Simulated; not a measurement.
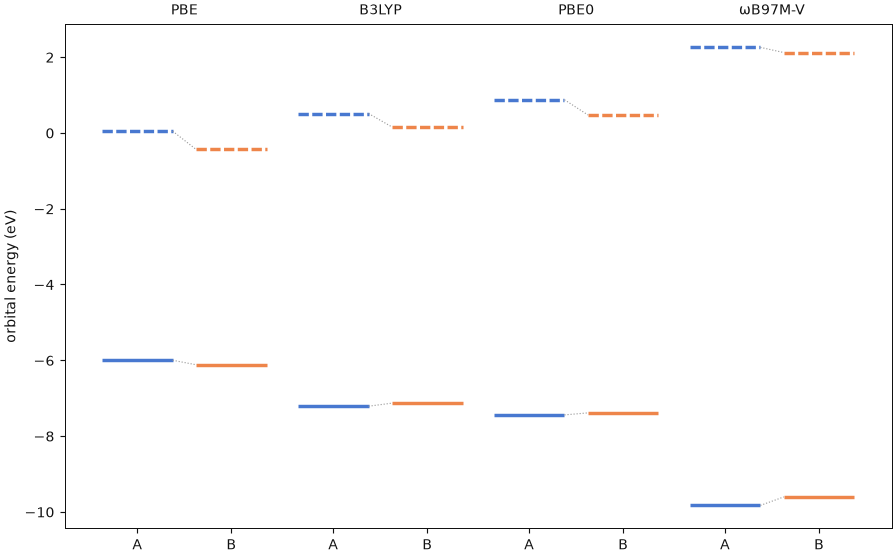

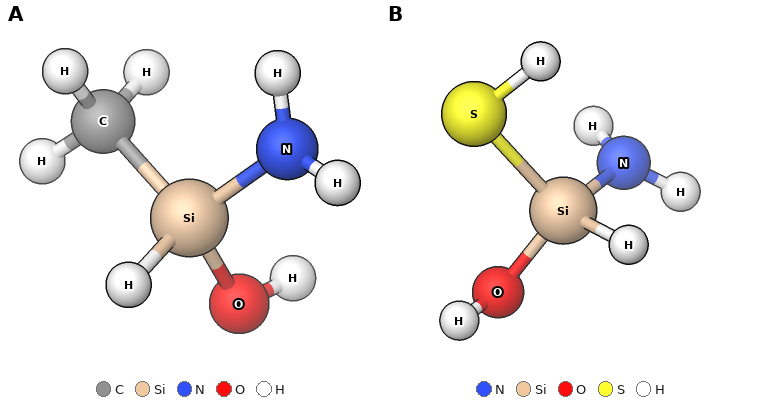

One change: A, CH₇NOSi (SMILES C[Si@H](N)O), becomes B, SiNH₅SO (SMILES N[Si@H](O)S). CH₃ on Si is replaced by SH. HOMO (solid) and LUMO (dashed) computed in def2-TZVPP at PBE0-D4/def2-TZVP geometries, both minima by their frequencies, gas phase. Empty levels above zero depend strongly on the basis.

Question: What does the change do to HOMO and LUMO?

Answer: PBE: the HOMO falls by 0.12 eV, the LUMO falls by 0.48 eV, and the separation goes from 6.05 to 5.68 eV. B3LYP: the HOMO rises by 0.08 eV, the LUMO falls by 0.36 eV, and the separation goes from 7.72 to 7.29 eV. PBE0: the HOMO rises by 0.05 eV, the LUMO falls by 0.40 eV, and the separation goes from 8.32 to 7.86 eV. ωB97M-V: the HOMO rises by 0.23 eV, the LUMO falls by 0.14 eV, and the separation goes from 12.09 to 11.73 eV.

Question: Do the functionals agree on the effect?

Answer: Not on every direction; the HOMO shift lies between −0.12 and 0.23 eV and the LUMO shift between −0.48 and −0.14 eV, while the separations themselves differ by up to 6.0 eV between functionals.
